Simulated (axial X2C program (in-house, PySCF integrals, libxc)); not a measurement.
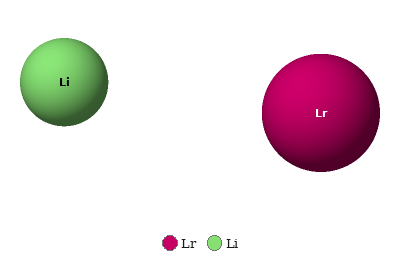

*The molecule at the reference distance of 3.291 Å.*

Relativistic diatomic calculation, with input and output: LrLi

- system: LrLi. The reference is closed-shell LrLi; the roots are vertical excitation energies. The distance is the PBE0 minimum at charge 0.
- method: EOM-EE-CCSD, two-component X2C with atomic mean-field Coulomb and Gaunt terms, Lr dyall-cv3z, Li dyall-acv3z (cores contracted) (axial X2C program (in-house, PySCF integrals, libxc))

The input:
```
{"zs": [103, 3], "q": 0, "bas": ["dyall-cv3z", "dyall-acv3z"], "r0": 2.94, "eom": "ee", "thr": -1.0, "nmax": 88}
```

The line is the task of a batch: nuclear charges, charge, bases, a first guess of the distance and further settings. This report covers the levels named above. The log is that of the reference distance 3.291 Å.

Launched within a batch (the task file carries these settings):
```bash
python <driver script> task.json out
```

Output:
```
two-component X2C + atomic mean field  HF
basis functions 266  fitting functions 1192  grid points 5087
iter        total energy     max residual
   1     -37651.523577839     2.56e+00
   2     -37651.570526497     1.68e-02
   3     -37651.571458298     1.30e-01
   4     -37651.572615142     2.54e-02
   5     -37651.572809332     4.10e-03
   6     -37651.572907311     1.04e-02
   7     -37651.572920390     3.23e-03
   8     -37651.572927108     1.11e-03
   9     -37651.572929297     1.54e-03
  10     -37651.572930049     4.73e-04
  11     -37651.572930361     2.31e-04
  12     -37651.572930504     3.42e-04
  13     -37651.572930540     1.27e-04
  14     -37651.572930549     1.39e-05
  15     -37651.572930552     4.10e-05
  16     -37651.572930552     1.80e-05
  17     -37651.572930552     1.22e-06
converged
one-electron -50956.86933920  Coulomb 13898.65258291  exact exchange -597.13631164  xc functional 0.00000000  nuclear repulsion 49.68573630  atomic mean-field constant -45.90559892
correlated 18  virtual 338  natural virtual 84  E(MP2) -0.720650783  MP2 remainder -0.154803800
iter   CCSD correlation   residual
   1     -0.508776717   1.87e-01
   2     -0.529274179   8.85e-02
   3     -0.526348945   4.01e-02
   4     -0.526489782   1.68e-02
   5     -0.526963009   7.54e-03
   6     -0.526915958   4.20e-03
   7     -0.526866447   1.80e-03
   8     -0.526914672   9.82e-04
   9     -0.526886212   5.28e-04
  10     -0.526894275   2.60e-04
  11     -0.526891984   1.50e-04
  12     -0.526891744   8.99e-05
  13     -0.526891586   6.05e-05
  14     -0.526891157   4.09e-05
  15     -0.526891326   2.61e-05
  16     -0.526891315   1.63e-05
(T) -0.007207049736274887  T1 0.0149  D1 0.0412  max T2 0.070
EOM-EE-CCSD roots
2*Omega      energy/Eh   energy/eV  one-particle weight
    0       0.02345029      0.6381      0.951
    0       0.03059505      0.8325      0.936
    0       0.04648364      1.2649      0.948
    0       0.05395771      1.4683      0.961
    0       0.05495614      1.4954      0.918
    2       0.02758712      0.7507      0.948
    2       0.04435990      1.2071      0.938
    2       0.05059808      1.3768      0.942
    2       0.06346899      1.7271      0.928
    4       0.03667491      0.9980      0.939
    4       0.06477289      1.7626      0.934
    4       0.08447848      2.2988      0.862
    6       0.09008634      2.4514      0.908
```

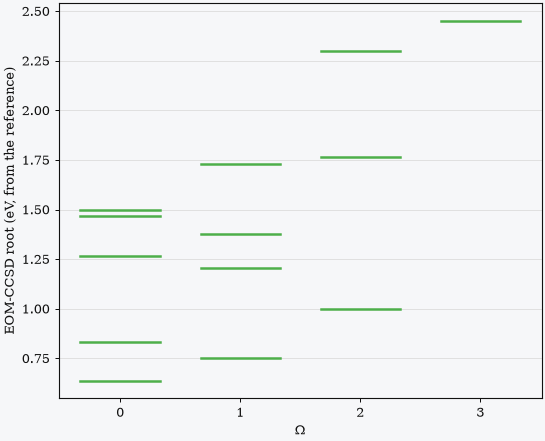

*EOM-CCSD roots by Ω at 3.29 Å.*

The lowest has Ω = 0 and lies at 0.638 eV, with one-particle weight 0.95.

Summary:

- outcome: converged
- HF energy of the reference LrLi: −37651.57293 hartree
- MP2 energy of the reference LrLi: −37652.29358 hartree
- CCSD energy of the reference LrLi (with the MP2 share of the virtual spinors left out of the coupled-cluster step): −37652.25463 hartree
- CCSD(T) energy of the reference LrLi: −37652.26183 hartree
- T1 diagnostic (spinor form; for a closed shell √2 times the usual value): 0.015
- hardware: 1 thread of Arm Neoverse V1, 24 GiB of memory available, shared host
- wall time: 68 s
- peak memory: 1.1 GiB
